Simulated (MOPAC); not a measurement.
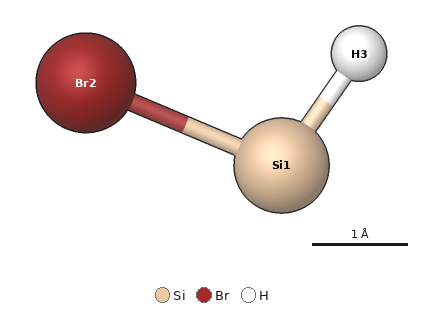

**Figure 1.** The structure as given in the input (ball-and-stick view, seen on its broad side; atoms are numbered from 1 in the order of the input). Bond lengths as drawn: Br–Si 2.25 Å and H–Si 1.43 Å.

## Frequency calculation, with input and output: SiHBr

System: SiHBr.
Method: MNDOD, closed shell (MOPAC 23.2.5).

The geometry was optimised with MNDOD.

Input (brhsi.mop)
```
mndod thermo(200,600,200) force aux(precision=9) threads=1
BrHSi, MNDOD

Si    -0.619941 +1     0.488078 +1    -0.286294 +1
Br     1.350708 +1     0.391024 +1     0.795881 +1
H     -0.870712 +1    -0.894479 +1    -0.570202 +1
```

Hardware: 1 thread of Arm Neoverse N1, 54 GiB of memory available, shared host.

Launched with:
```bash
mopac brhsi.mop
```

Log
```
MOPAC v23.2.5
MNDOD CALCULATION RESULTS

 *  MNDOD      - The MNDOD Hamiltonian to be used
 *  FORCE      - FORCE CALCULATION SPECIFIED
 *  THREADS=1  - MULTI-THREADING NOT USED
 *  AUX        - OUTPUT AUXILIARY INFORMATION
 *  THERMO     - THERMODYNAMIC QUANTITIES TO BE CALCULATED
mndod thermo(200,600,200) force aux(precision=9) threads=1
 BrHSi, MNDOD

   ATOM   CHEMICAL          X               Y               Z
  NUMBER   SYMBOL      (ANGSTROMS)     (ANGSTROMS)     (ANGSTROMS)

     1      Si         -0.61994100  *   0.48807800  *  -0.28629400  *
     2      Br          1.35070800  *   0.39102400  *   0.79588100  *
     3       H         -0.87071200  *  -0.89447900  *  -0.57020200  *

          CARTESIAN COORDINATES

    NO.       ATOM           X           Y           Z

     1        Si         -0.6199      0.4881     -0.2863
     2        Br          1.3507      0.3910      0.7959
     3         H         -0.8707     -0.8945     -0.5702

           Empirical Formula: H Si Br  =     3 atoms

      MOLECULAR POINT GROUP   :   Cs

      RHF CALCULATION, NO. OF DOUBLY OCCUPIED LEVELS = 6

          HEAT OF FORMATION =      29.038870 KCALS/MOLE

          CARTESIAN COORDINATE DERIVATIVES

   NUMBER  ATOM         X            Y            Z

     1      Si     -0.014929     0.004613     0.000000
     2      Br      0.009687     0.002374     0.000000
     3       H      0.005242    -0.006987     0.000000

 DIPOLE           X         Y         Z       TOTAL
 POINT-CHG.    -2.873    -2.088     0.000     3.551
 HYBRID         0.621     1.820     0.000     1.923
 SUM           -2.253    -0.268     0.000     2.268

          GRADIENT NORM =   0.02049

          MOLECULAR WEIGHT =  109.00

          ROTATIONAL CONSTANTS IN CM(-1)

          A =    8.90160262   B =    0.15445202   C =    0.15181782

           PRINCIPAL MOMENTS OF INERTIA IN UNITS OF 10**(-40)*GRAM-CM**2

          A =        3.1448   B =      181.2472   C =      184.3920

          ORIENTATION OF MOLECULE IN FORCE CALCULATION

    NO.       ATOM         X         Y         Z

     1         Si      -1.6469   -0.0130    0.0000
     2         Br       0.6034   -0.0130    0.0000
     3          H      -1.9434    1.3895    0.0000

    FIRST DERIVATIVES WILL BE USED IN THE CALCULATION OF SECOND DERIVATIVES

          ESTIMATED TIME TO COMPLETE CALCULATION =        0.07 SECONDS

    FOR POINT-GROUP Cs   THERE ARE   2 UNIQUE SYMMETRY FUNCTIONS.

 STEP:   1 TIME =     0.01 SECS, INTEGRAL =      0.01 TIME LEFT: 172799.99
 STEP:   2 TIME =     0.00 SECS, INTEGRAL =      0.01 TIME LEFT: 172799.98
 STEP:   3 TIME =     0.01 SECS, INTEGRAL =      0.02 TIME LEFT: 172799.98
 STEP:   4 TIME =     0.00 SECS, INTEGRAL =      0.02 TIME LEFT: 172799.97
 STEP:   5 TIME =     0.01 SECS, INTEGRAL =      0.03 TIME LEFT: 172799.96
 STEP:   6 TIME =     0.00 SECS, INTEGRAL =      0.04 TIME LEFT: 172799.96
 STEP:   7 TIME =     0.00 SECS, INTEGRAL =      0.04 TIME LEFT: 172799.96
 STEP:   8 TIME =     0.01 SECS, INTEGRAL =      0.05 TIME LEFT: 172799.95
 STEP:   9 TIME =     0.00 SECS, INTEGRAL =      0.05 TIME LEFT: 172799.95

(To convert to Hartree/Bohr^2, multiply by (10^(-21) x N x a0^2)/(4.184 x 627.51) =  0.0642)

           FORCE MATRIX IN MILLIDYNES/ANGSTROM

                 Si  1      Br  2       H  3
 ------------------------------------------
    Si    1   4.108215
    Br    2   2.290462   2.394039
     H    3   3.059975   0.245885   3.099308

          HEAT OF FORMATION =      29.038870 KCALS/MOLE

          ZERO POINT ENERGY       5.002 KCAL/MOL

           NORMAL COORDINATE ANALYSIS (Total motion = 1 Angstrom)

   Root No.       1         2         3

                 1 A'      2 A'      3 A'

                 435.9     745.2    2318.3

           1    0.4368   -0.0322    0.0064
           2   -0.0091   -0.0282   -0.0337
           3   -0.0000    0.0000    0.0000
           4   -0.1586   -0.0004    0.0004
           5    0.0032    0.0076   -0.0001
           6    0.0000   -0.0000    0.0000
           7    0.4044    0.9319   -0.2068
           8    0.0023    0.1824    0.9429
           9   -0.0000   -0.0000   -0.0000

           MASS-WEIGHTED COORDINATE ANALYSIS (NORMAL COORDINATES)

   Root No.       1         2         3

                 1 A'      2 A'      3 A'

                 435.9     745.2    2318.3

           1    0.8432   -0.1737    0.0342
           2   -0.0176   -0.1524   -0.1810
           3   -0.0000    0.0000    0.0000
           4   -0.5165   -0.0040    0.0033
           5    0.0104    0.0694   -0.0005
           6    0.0000   -0.0000    0.0000
           7    0.1479    0.9524   -0.2106
           8    0.0008    0.1864    0.9601
           9   -0.0000   -0.0000   -0.0000

          DESCRIPTION OF VIBRATIONS

 VIBRATION          1    1A'         ATOM PAIR     ENERGY CONTRIBUTION    RADIAL
 FREQUENCY           435.92         Si1 -- Br2         +65.9% (102.0%)    100.0%
 TRANSITION DIPOLE   4.4891         Si1 -- H 3         +34.1% ( 73.3%)      5.4%
 TRAVEL (Ang.)       0.0882
 REDUCED MASS       19.8997
 EFFECTIVE MASS     39.6229
 FORCE CONSTANT      2.2277

 VIBRATION          2    2A'         ATOM PAIR     ENERGY CONTRIBUTION    RADIAL
 FREQUENCY           745.19         Si1 -- H 3         +98.5% ( 99.5%)      0.7%
 TRANSITION DIPOLE   0.9094         Si1 -- Br2          +1.5% ( 12.1%)     36.9%
 TRAVEL (Ang.)       0.3045
 REDUCED MASS        0.9759
 EFFECTIVE MASS      1.8225
 FORCE CONSTANT      0.3193

 VIBRATION          3    3A'         ATOM PAIR     ENERGY CONTRIBUTION    RADIAL
 FREQUENCY          2318.25         Si1 -- H 3         +99.9% (100.0%)    100.0%
 TRANSITION DIPOLE   1.5507         Si1 -- Br2          +0.1% (  3.5%)      2.8%
 TRAVEL (Ang.)       0.1729
 REDUCED MASS        0.9730
 EFFECTIVE MASS      1.3233
 FORCE CONSTANT      3.0806

      SYMMETRY NUMBER FOR POINT-GROUP Cs  =  1

          SYSTEM IS A GROUND STATE

 BrHSi, MNDOD

          MOLECULE IS NOT LINEAR

          THERE ARE  3 GENUINE VIBRATIONS IN THIS SYSTEM
          THIS THERMODYNAMICS CALCULATION IS LIMITED TO
          MOLECULES WHICH HAVE NO INTERNAL ROTATIONS

                    CALCULATED THERMODYNAMIC PROPERTIES
                                          *
   TEMP. (K)   PARTITION FUNCTION   H.O.F.    ENTHALPY  HEAT CAPACITY ENTROPY
                                   KCAL/MOL   CAL/MOLE    CAL/K/MOL  CAL/K/MOL

 298.00  VIB.     0.1171D+01                   233.1255     2.1398     1.0959
         ROT.     0.1157D+05                   888.3052     2.9809    21.5733
         INT.     0.1354D+05                  1121.4308     5.1207    22.6692
         TRA.     0.1100D+28                  1480.5087     4.9681    39.9726
         TOT.                       29.039    2601.9395    10.0888    62.6418

 200.00  VIB.     0.1050D+01                    66.7015     1.1993     0.4312
         ROT.     0.6359D+04                   596.1780     2.9809    20.3846
         INT.     0.6680D+04                   662.8795     4.1802    20.8158
         TRA.     0.6049D+27                   993.6300     4.9681    37.9914
         TOT.                       28.093    1656.5095     9.1483    58.8073

 400.00  VIB.     0.1357D+01                   486.6868     2.7868     1.8230
         ROT.     0.1799D+05                  1192.3560     2.9809    22.4508
         INT.     0.2440D+05                  1679.0428     5.7677    24.2738
         TRA.     0.1711D+28                  1987.2600     4.9681    41.4350
         TOT.                       30.103    3666.3028    10.7358    65.7089

 600.00  VIB.     0.1860D+01                  1130.1583     3.5877     3.1166
         ROT.     0.3304D+05                  1788.5340     2.9809    23.6595
         INT.     0.6145D+05                  2918.6923     6.5686    26.7761
         TRA.     0.3143D+28                  2980.8900     4.9681    43.4494
         TOT.                       32.337    5899.5823    11.5367    70.2255

   *: NOTE: HEATS OF FORMATION ARE RELATIVE TO THE
            ELEMENTS IN THEIR STANDARD STATE AT 298K
              (=  Standard Enthalpy of Formation).

            Hvib:  Zero-point energy is not included.
                   frequencies of less than zero cm-1 are not included.
            Hrot = (3/2)RT
            Htra = (3/2)RT + pV = (5/2)RT

            Heat capacity is Cp, not Cv

           FORCE CONSTANT IN CARTESIAN COORDINATES (Millidynes/A)

    ATOM   CHEMICAL       X               Y               Z
   NUMBER   SYMBOL  FORCE CONSTANT  FORCE CONSTANT  FORCE CONSTANT

      1      Si        2.617274        3.125968        0.008963
      2      Br        2.389661        0.127036        0.000510
      3       H        0.442939        2.952914        0.002436

 *                    *
 * JOB ENDED NORMALLY *
 *                    *

 TOTAL JOB TIME:             0.07 SECONDS

 == MOPAC DONE ==
```

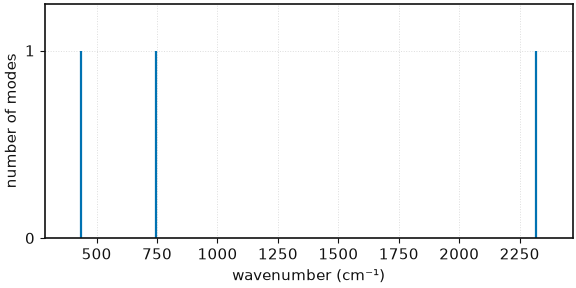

**Figure 2.** Harmonic vibrational wavenumbers from the force constants; neighbouring modes closer than 9 cm⁻¹ are counted in one stick. 3 modes from 436 to 2318 cm⁻¹, none imaginary.

Key numbers

```csv
quantity,value
outcome,converged
heat of formation,29.04 kcal/mol
basis functions,19
zero-point energy,0.007971 hartree
"wavenumbers, lowest and highest",436 and 2318 cm⁻¹
peak memory,0.083 GiB
```

Notes

MOPAC's energies along a path are heats of formation.
